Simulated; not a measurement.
# LiF: infrared and Raman lines

LiF, cubic, space group F4̄3m (No. 216), a = 4.311 Å. Zone-centre modes computed with PBEsol by linear response (a plane-wave cutoff of 420 eV and 8 × 8 × 8 k-points), at the computed lattice constants. Each line is drawn with a width of 12 cm⁻¹, chosen for the plot; the lines are those of transverse modes, and the longitudinal ones of polar modes lie higher.

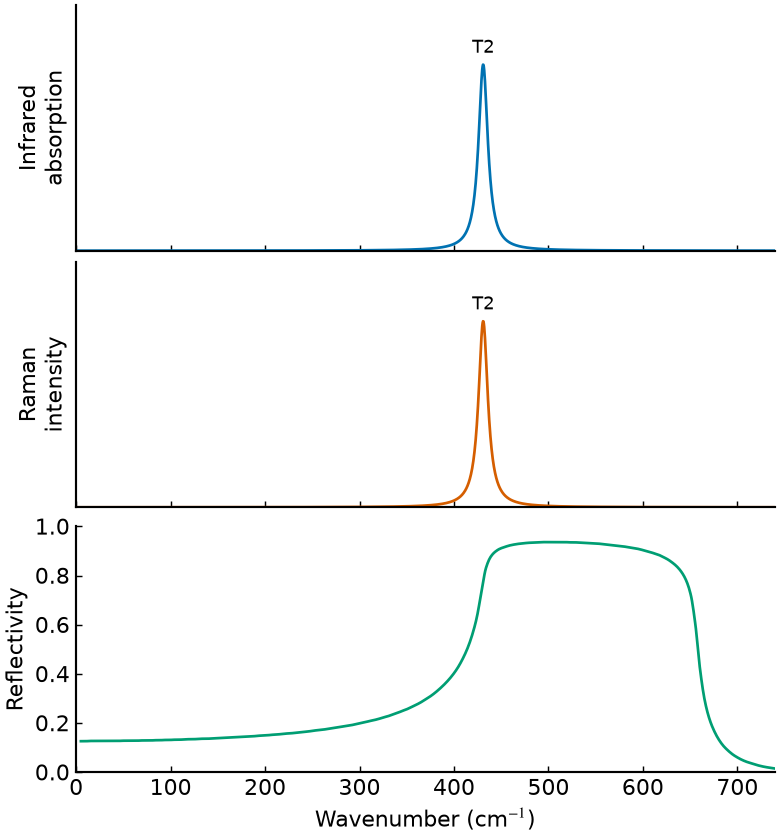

With two atoms in the primitive cell there are 3 optical modes. The two transverse ones lie at 430.9 cm⁻¹; the longitudinal one is lifted by its electric field. The crystal lacks a centre of inversion, which lets a mode appear in both spectra: 431 cm⁻¹. The vibrations raise the dielectric constant from 1.90 (electrons alone) to 4.42. By the Lyddane–Sachs–Teller relation the longitudinal partner of the single infrared mode then lies at 657 cm⁻¹. More than 80 % of the light is reflected from about 430 to 645 cm⁻¹: the reststrahlen band. The reflectivity treats each mode as an oscillator whose damping is assumed to be 2 % of its frequency.

This is a hypothetical crystal: its structure was drawn up for calculations, not measured.

Run time: 41 s on 4 threads of Arm Neoverse N1, shared host (DFPT phonons and Raman tensors, PBEsol, LiF, 2 atoms, k-mesh 8×8×8, cutoff 420 eV).
